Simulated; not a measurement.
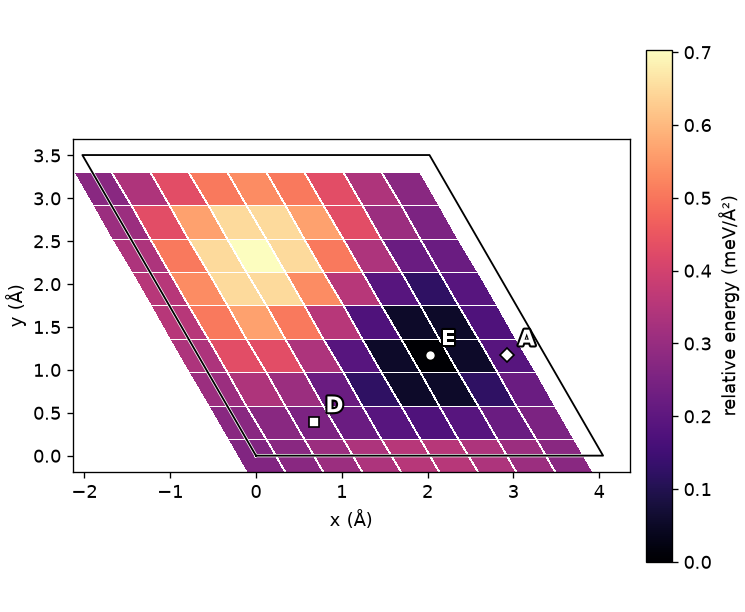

A bilayer with Sb on Ge (4 atoms in the cell). The upper layer of a bilayer is slid over the lower one; relaxed at each slide: nothing; the origin of the map has Sb4 above Ge1; the distance between the facing planes is held at 4.25 Å. Places are given modulo a cell vector. The map is drawn in real space over the plane of the slide. Grid: 9 × 9 points; 19 points were computed and 62 follow by symmetry. Energies: meV/Å², counted from the lowest grid point. At a held distance the lowest stacking need not be the one that binds best once the distance relaxes. Computed with DFT PBE+D3(BJ), scalar-relativistic, plane waves, PAW. Settings: cutoff 420 eV, k-mesh 9×9×1, gaussian smearing 0.1 eV, no spin polarisation.

Drawn: one coloured cell a grid point, the outline of one cell of the plane, lettered points.

> Is D the lowest point of the computed grid?

No. D lies 0.255 meV/Å² above the lowest grid point, which is at (6/9, 3/9) of the cell vectors.

> What kind of point is each of A, E: minimum, saddle, maximum or slope?

A: on a slope; E: minimum. (In these two coordinates alone; a stationary point may lie a little off the grid point.)

PAW datasets: the set soft_1.

Cost: the run behind this (4 atoms in its input) took 4.3 min of wall time on one thread of Intel Xeon 6975P-C (Granite Rapids). The command was `dft run input.yaml --threads 1 --pin off --max-ram 3072MiB --backend cpu --events-out ev --progress --plain --runs-dir out`. The host was shared, so the time is rough. The program was a development build.
